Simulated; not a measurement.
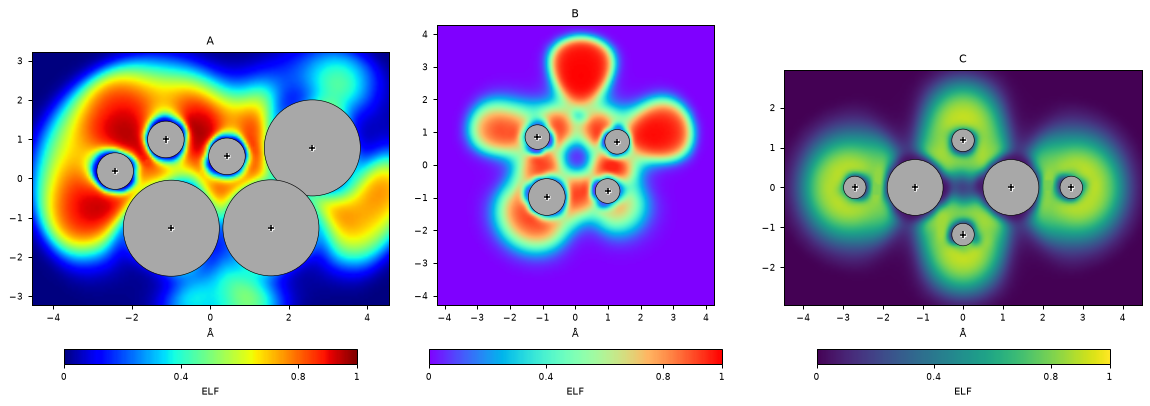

The ELF of 3 systems, each on a plane through atoms (crosses mark nuclei in the plane; grey discs cover the cores).

All numbers below come from RKS PBE0-D4/def2-TZVP.

System 1: O4Si2, the molecular plane. Geometry: PBE0-D4/def2-SVP.

```yaml
atoms:
  - { symbol: Si, position_ang: [0.1243, -1.1864, 0.1195] }
  - { symbol: Si, position_ang: [-0.1243, 1.1864, -0.1195] }
  - { symbol: O, position_ang: [-0.5433, -0.1611, -1.0344] }
  - { symbol: O, position_ang: [0.5433, 0.1611, 1.0344] }
  - { symbol: O, position_ang: [-0.2811, 2.6830, -0.2703] }
  - { symbol: O, position_ang: [0.2811, -2.6830, 0.2702] }
```

System 2: B3Ta3, the molecular plane. Geometry: PBE-D4/def2-SVP; core potentials replace the inner electrons of Ta.

```xyz
6

Ta   -2.6174   -0.7098   -0.0899
Ta    1.4869   -0.3805   -0.4945
Ta   -0.6795   -1.6408   -0.8976
B     1.9601    1.3859    0.4174
B    -0.6253    0.1204    0.3193
B     0.4752    1.2248    0.7452
```

System 3: C4H9CuS2, the plane of atoms C3, S2 and C6. Geometry: B3LYP-D4/def2-SVP.

```yaml
atoms:
  - { symbol: Cu, position_ang: [-1.2713, -0.5487, -1.8577] }
  - { symbol: S, position_ang: [-1.3281, -0.6627, 0.3826] }
  - { symbol: C, position_ang: [-0.8482, 1.1017, 0.7724] }
  - { symbol: C, position_ang: [0.6285, 1.0711, 1.1920] }
  - { symbol: C, position_ang: [1.3032, -0.1041, 0.4758] }
  - { symbol: C, position_ang: [0.3866, -1.3064, 0.6776] }
  - { symbol: H, position_ang: [-1.5145, 1.4713, 1.5637] }
  - { symbol: H, position_ang: [-1.0160, 1.6948, -0.1357] }
  - { symbol: H, position_ang: [1.1129, 2.0314, 0.9571] }
  - { symbol: H, position_ang: [0.7005, 0.9258, 2.2825] }
  - { symbol: H, position_ang: [1.3999, 0.1055, -0.6028] }
  - { symbol: H, position_ang: [2.3116, -0.3044, 0.8720] }
  - { symbol: H, position_ang: [0.5663, -2.1305, -0.0249] }
  - { symbol: H, position_ang: [0.4303, -1.6933, 1.7072] }
  - { symbol: S, position_ang: [-0.9891, -0.3325, -3.9824] }
  - { symbol: H, position_ang: [-1.8725, -1.3189, -4.2794] }
```

Match each panel to its system.

Panel A is system 2, B3Ta3: the plane holds Ta and B. B–B (1.53 Å): the ELF peaks at about 0.90 between the atoms: localised, covalent bonding. Panel B is system 3, C4H9CuS2: the plane holds S and C. C–C (1.54 Å): the ELF peaks at about 0.95 between the atoms: a covalent bond. Panel C is system 1, O4Si2: the plane holds Si and O. Si–O (1.51 Å): the ELF peaks at about 0.80 in the valence shell of O, 0.6 Å from its nucleus, and is about 0.50 at the midpoint.

Timing: 3 timed runs behind this (PBE0-D4/def2-TZVP single point; inputs of 6 to 16 atoms) took 3.7 to 9.5 s of wall time each, on 2 to 4 threads of Arm Neoverse V2. Launch command of the longest: `dft run in.yaml --threads 4 --pin off --events-out ev --progress --plain --max-ram 8704MiB`. The hosts were shared, so the times are rough. The program was a development build.
